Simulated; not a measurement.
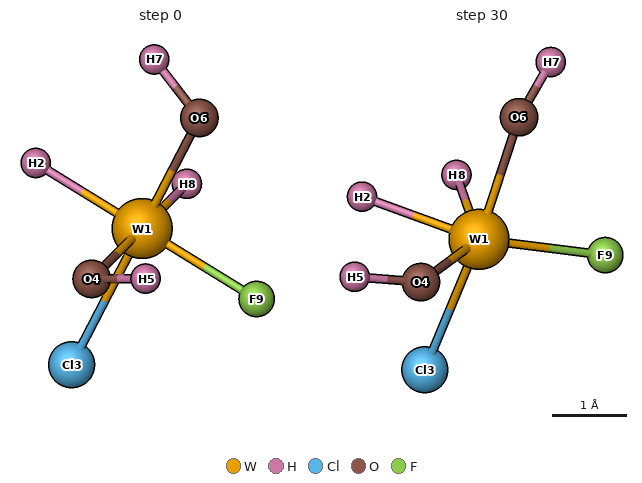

The structure of WH$_{4}$O$_{2}$ClF before (left) and after (right) a relaxation, at one scale.

A ball-and-stick model, seen from a free direction.

The run prepares the start of a later molecular dynamics calculation, from a guessed geometry.

All numbers below come from RKS PBE/def2-SVP.

Input
```yaml
crystal:
  periodic: [false, false, false]
  atoms:
    - { symbol: W, position_ang: [0.0, 0.0, 0.0] }
    - { symbol: H, position_ang: [0.0, 0.0, 1.72] }
    - { symbol: Cl, position_ang: [2.39, 0.0, 0.0] }
    - { symbol: O, position_ang: [0.0, 1.94, 0.0] }
    - { symbol: H, position_ang: [-0.6343, 2.2771, -0.71] }
    - { symbol: O, position_ang: [-1.94, 0.0, 0.0] }
    - { symbol: H, position_ang: [-2.2771, -0.1263, 0.9437] }
    - { symbol: H, position_ang: [0.0, -1.72, 0.0] }
    - { symbol: F, position_ang: [0.0, 0.0, -1.85] }
basis:
  gaussian: { orbitals: def2-SVP }
hamiltonian:
  xc: pbe
relax:
  f_tol: 0.02
  max_steps: 40
```

Command:
```bash
dft run input.yaml --threads 2 --pin off --max-ram 3072MiB --backend cpu --events-out ev --progress --plain --runs-dir out
```

**Describe what moved and what it gained.**

The largest move after the best rigid fit is that of H5, 1.53 Å. Largest moves by element: H 1.53 Å, F 1.09 Å, Cl 0.47 Å, W 0.37 Å, O 0.25 Å. Near-neighbour distances that change, for instance: W1–Cl3 2.390 → 2.309 Å, W1–F9 1.850 → 1.931 Å, W1–O6 1.940 → 1.878 Å, W1–O4 1.940 → 1.903 Å. Bond angles that change, for instance: O4–W1–F9 90.0° → 135.5°, O4–W1–H8 180.0° → 143.0°, H2–W1–F9 180.0° → 146.5°. The energy falls by 217.4 kJ/mol in 29 accepted moves (30 points after the start). Largest force component: 2 eV/Å at the start, 0.0057 eV/Å at the end. The line search rejected the trial step at point 17 of the run, counted from 0.

The PBE/def2-SVP relaxation behind this (9 atoms in its input) took 91 s of wall time on 2 threads of Intel Xeon Platinum 8259CL (Skylake/Cascade Lake), with a peak memory of 0.18 GiB. The host was shared with other jobs. The program was a development build.
